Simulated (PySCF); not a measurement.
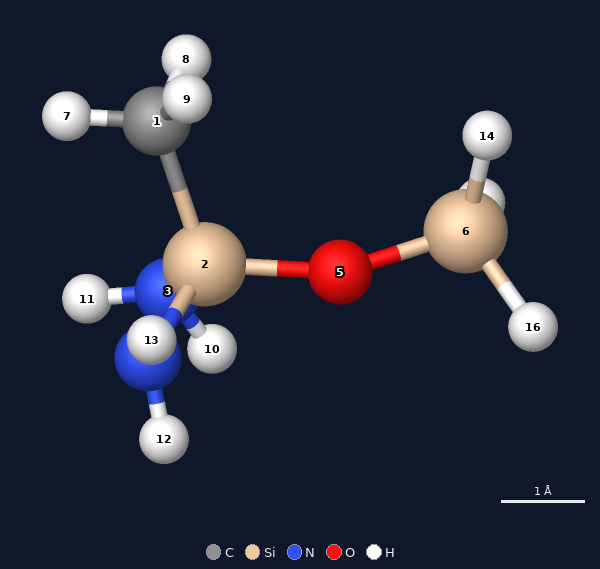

Figure 1. The input geometry (ball-and-stick view, seen at a tilt; atoms are numbered from 1 in the order of the input).

# Run report: CH10N2OSi2, spin–spin coupling calculation

System: CH10N2OSi2, SMILES C[Si](N)(N)O[SiH3].
Method: PBE0/STO-3G indirect spin-spin coupling, non-relativistic, gas phase (PySCF 2.14.0).

The geometry comes from this level: GFN2-xTB. It belongs to a series of runs on one base structure; here: PBE0/STO-3G; conv 1e-11. Figures and captions count atoms from 1; the log counts them from 0 in places.

Input file:
```
{"job": {"kind": "j", "xc": "PBE0", "basis": "STO-3G", "scf": {"conv": 1e-11}}, "charge": 0, "multiplicity": 1}
C     -0.651802     1.644468     0.817015
Si    -0.615188    -0.092890     0.074485
N     -1.326572    -0.082485    -1.496683
N     -1.429702    -1.155274     1.173434
O      0.925980    -0.590322    -0.165120
Si     2.474459    -0.461175    -0.593046
H     -1.668619     1.965631     1.012059
H     -0.197671     2.362904     0.143469
H     -0.106919     1.680558     1.754812
H     -1.063708    -0.813635    -2.136731
H     -2.312328     0.103618    -1.569832
H     -1.519030    -2.126530     0.919345
H     -1.208127    -1.087939     2.153510
H      3.135449     0.469172     0.324705
H      2.560791     0.014124    -1.974367
H      2.995387    -1.821280    -0.448466
```

The first line tells a small driver script what to run in PySCF; the rest is the geometry in Å.

Machine: 1 CPU thread, shared host.

Launched with:
```bash
OMP_NUM_THREADS=1 python <driver script> task.json out
```

What the program printed:
```
final grid: 121976 points
cycle   1  E = -797.5230871606  dE =  5.420e-01  |g| = 8.077e-01  |ddm| = 4.722e+00
cycle   2  E = -797.5111700922  dE =  1.192e-02  |g| = 9.165e-01  |ddm| = 2.383e+00
cycle   3  E = -797.7412749539  dE = -2.301e-01  |g| = 1.425e-01  |ddm| = 1.351e+00
cycle   4  E = -797.7473180810  dE = -6.043e-03  |g| = 2.809e-02  |ddm| = 2.501e-01
cycle   5  E = -797.7475708235  dE = -2.527e-04  |g| = 2.116e-03  |ddm| = 4.672e-02
cycle   6  E = -797.7475721103  dE = -1.287e-06  |g| = 8.977e-04  |ddm| = 4.539e-03
cycle   7  E = -797.7475723565  dE = -2.462e-07  |g| = 1.260e-04  |ddm| = 1.386e-03
cycle   8  E = -797.7475723623  dE = -5.773e-09  |g| = 1.979e-05  |ddm| = 2.166e-04
cycle   9  E = -797.7475723624  dE = -1.166e-10  |g| = 3.220e-06  |ddm| = 3.082e-05
cycle  10  E = -797.7475723624  dE = -5.457e-12  |g| = 9.099e-07  |ddm| = 5.975e-06
converged SCF energy = -797.7475723624

Indirect spin-spin couplings (Hz)
  i      j    bonds     total        FC       PSO       DSO        SD
  0 C    1 Si   1    -51.293   -51.716     1.564    -0.125    -1.016
  0 C    2 N    2     -3.700    -3.698    -0.004     0.008    -0.007
  0 C    3 N    2     -4.208    -4.238     0.013     0.006     0.011
  0 C    4 O    2     -0.854    -0.902     0.048    -0.001         -
  0 C    5 Si   3      0.389     0.328     0.037     0.020     0.004
  0 C    6 H    1    100.609    99.862    -0.061     0.808         -
  0 C    7 H    1    101.975   101.215    -0.060     0.820         -
  0 C    8 H    1    100.235    99.459    -0.047     0.823         -
  0 C    9 H    3      3.034     3.474     0.061    -0.500         -
  0 C   10 H    3     -0.303    -0.252     0.044    -0.095         -
  0 C   11 H    3      3.905     4.369     0.058    -0.522         -
  0 C   12 H    3     -0.282    -0.342     0.029     0.031         -
  0 C   13 H    4      0.312     0.234     0.003     0.075         -
  0 C   15 H    4      0.551     0.794     0.031    -0.274         -
  1 Si   2 N    1     10.677    12.767    -2.301     0.057     0.155
  1 Si   3 N    1      6.819     9.130    -2.503     0.055     0.137
  1 Si   4 O    1     -7.062    -1.948    -5.315     0.109     0.092
  1 Si   5 Si   2      0.866     0.358     0.318    -0.047     0.236
  1 Si   6 H    2      5.054     5.183    -0.062    -0.012    -0.055
  1 Si   7 H    2      5.697     5.718     0.004    -0.021    -0.003
  1 Si   8 H    2      5.434     5.475     0.006    -0.018    -0.029
  1 Si   9 H    2      2.490     1.491     0.757     0.196     0.045
  1 Si  10 H    2      0.366    -0.517     0.680     0.203     0.000
  1 Si  11 H    2      3.481     2.365     0.875     0.201     0.041
  1 Si  12 H    2      1.120     0.033     0.856     0.200     0.030
  1 Si  13 H    3      0.796     0.576     0.115     0.118    -0.013
  1 Si  14 H    3      1.096     0.869     0.125     0.113    -0.011
  1 Si  15 H    3     -3.458    -3.709     0.058     0.234    -0.042
  2 N    3 N    2      0.375     0.337     0.008    -0.006     0.036
  2 N    4 O    2      1.753     1.900    -0.166     0.003     0.016
  2 N    5 Si   3     -0.096    -0.068    -0.011    -0.012    -0.005
  2 N    6 H    3      0.388     0.391    -0.036     0.019     0.013
  2 N    7 H    3      0.282     0.326    -0.043    -0.005     0.004
  2 N    8 H    3     -1.476    -1.621    -0.032     0.178    -0.001
  2 N    9 H    1    -37.929   -36.757    -0.726    -0.509     0.063
  2 N   10 H    1    -37.753   -36.622    -0.698    -0.498     0.065
  2 N   11 H    3      0.149     0.095     0.027     0.039    -0.011
  2 N   12 H    3     -0.673    -0.901     0.007     0.234    -0.011
  2 N   13 H    4     -0.332    -0.414    -0.024     0.104     0.002
  2 N   14 H    4     -0.195    -0.150    -0.023    -0.027     0.006
  3 N    4 O    2      1.011     0.800     0.121    -0.002     0.092
  3 N    5 Si   3      0.093     0.088    -0.039    -0.022     0.067
  3 N    6 H    3      0.379     0.399    -0.033    -0.004     0.017
  3 N    7 H    3     -1.395    -1.535    -0.030     0.177    -0.007
  3 N    8 H    3      0.431     0.420    -0.012     0.005     0.018
  3 N    9 H    3      0.550     0.478    -0.036     0.095     0.012
  3 N   10 H    3      0.608     0.618    -0.047     0.033     0.004
  3 N   11 H    1    -36.800   -35.645    -0.728    -0.493     0.065
  3 N   12 H    1    -37.294   -36.154    -0.708    -0.493     0.061
  3 N   14 H    4     -0.189    -0.301    -0.003     0.119    -0.004
  4 O    5 Si   1     -7.500    -1.634    -5.937     0.081    -0.011
  4 O    6 H    3     -1.110    -1.313    -0.012     0.216         -
  4 O    7 H    3      0.175     0.195     0.009    -0.029         -
  4 O    8 H    3      0.127     0.153     0.016    -0.041         -
  4 O    9 H    3      0.199     0.181     0.119    -0.101         -
  4 O   10 H    3     -2.322    -2.700     0.084     0.293         -
  4 O   11 H    3      1.164     1.248    -0.091     0.006         -
  4 O   12 H    3      1.129     1.170    -0.098     0.057         -
  4 O   13 H    2     -2.720    -2.685    -0.121     0.086         -
  4 O   14 H    2     -1.654    -1.632    -0.117     0.094         -
  4 O   15 H    2    -12.777   -12.679    -0.145     0.046         -
  5 Si   6 H    4      0.227    -0.028     0.027     0.229    -0.001
  5 Si  10 H    4      0.152    -0.170     0.034     0.294    -0.007
  5 Si  11 H    4      0.524     0.291     0.065     0.167     0.000
  5 Si  12 H    4      0.508     0.265     0.070     0.167     0.006
  5 Si  13 H    1   -170.642  -170.949     0.803    -0.314    -0.182
  5 Si  14 H    1   -171.120  -171.438     0.820    -0.314    -0.188
  5 Si  15 H    1   -181.555  -181.809     0.743    -0.312    -0.177
  6 H    7 H    2    -14.284   -12.674     0.655    -2.265         -
  6 H    8 H    2    -14.367   -12.775     0.658    -2.250         -
  6 H    9 H    4     -1.980    -0.417     0.222    -1.785         -
  6 H   10 H    4      0.446     0.004    -0.075     0.517         -
  6 H   11 H    4     -1.903    -0.460     0.192    -1.635         -
  6 H   13 H    5     -0.735    -0.135     0.127    -0.727         -
  6 H   14 H    5     -0.793    -0.037     0.122    -0.877         -
  6 H   15 H    5     -0.818     0.236     0.142    -1.196         -
  7 H    8 H    2    -14.118   -12.576     0.652    -2.194         -
  7 H    9 H    4     -1.554    -0.355     0.156    -1.355         -
  7 H   10 H    4     -0.359     0.077     0.079    -0.515         -
  7 H   11 H    4     -0.854     0.917     0.280    -2.051         -
  7 H   12 H    4     -1.283    -0.100     0.249    -1.431         -
  7 H   13 H    5      0.473    -0.010    -0.086     0.568         -
  7 H   14 H    5      0.263     0.031    -0.063     0.294         -
  7 H   15 H    5     -1.075    -0.093     0.087    -1.069         -
  8 H    9 H    4     -0.910     0.820     0.265    -1.995         -
  8 H   10 H    4     -1.369    -0.058     0.247    -1.558         -
  8 H   11 H    4     -1.943    -0.473     0.202    -1.672         -
  8 H   12 H    4      0.865    -0.007    -0.148     1.020         -
  8 H   13 H    5      0.632    -0.040    -0.113     0.786         -
  8 H   14 H    5     -0.578     0.027     0.060    -0.665         -
  8 H   15 H    5     -0.816    -0.104     0.054    -0.766         -
  9 H   10 H    2     -7.290    -4.908     1.821    -4.203         -
  9 H   12 H    4     -2.135    -0.261     0.231    -2.106         -
  9 H   13 H    5     -1.087    -0.082     0.096    -1.101         -
  9 H   14 H    5      0.661     0.045    -0.089     0.704         -
  9 H   15 H    5     -0.228    -0.032    -0.008    -0.188         -
 10 H   11 H    4     -0.361     0.101     0.061    -0.523         -
 10 H   12 H    4     -1.971    -0.395     0.188    -1.764         -
 10 H   13 H    5     -1.014     0.154     0.137    -1.305         -
 10 H   14 H    5     -0.921    -0.111     0.097    -0.907         -
 10 H   15 H    5     -0.851     0.290     0.125    -1.267         -
 11 H   12 H    2     -7.429    -5.140     1.811    -4.100         -
 11 H   13 H    5     -0.839     0.027     0.083    -0.949         -
 11 H   14 H    5     -0.813     0.004     0.079    -0.896         -
 12 H   13 H    5     -0.209     0.074     0.012    -0.296         -
 12 H   14 H    5     -1.146    -0.062     0.111    -1.195         -
 12 H   15 H    5     -0.358     0.041     0.016    -0.414         -
 13 H   14 H    2     19.996    21.924     0.083    -2.011         -
 13 H   15 H    2     17.541    19.527     0.096    -2.082         -
 14 H   15 H    2     18.155    20.171     0.098    -2.113         -
```

Key numbers:

- outcome: converged
- total energy: −797.747572 hartree
- HOMO: −3.49 eV
- LUMO: 7.19 eV
- dipole moment: 1.01 D
- wall time: 12 s
- peak memory: 0.67 GiB

Notes:

Settings chosen away from the usual ones: PBE0/STO-3G; conv 1e-11.

Hardware: one thread of Arm Neoverse N1. The machine was shared with other jobs.
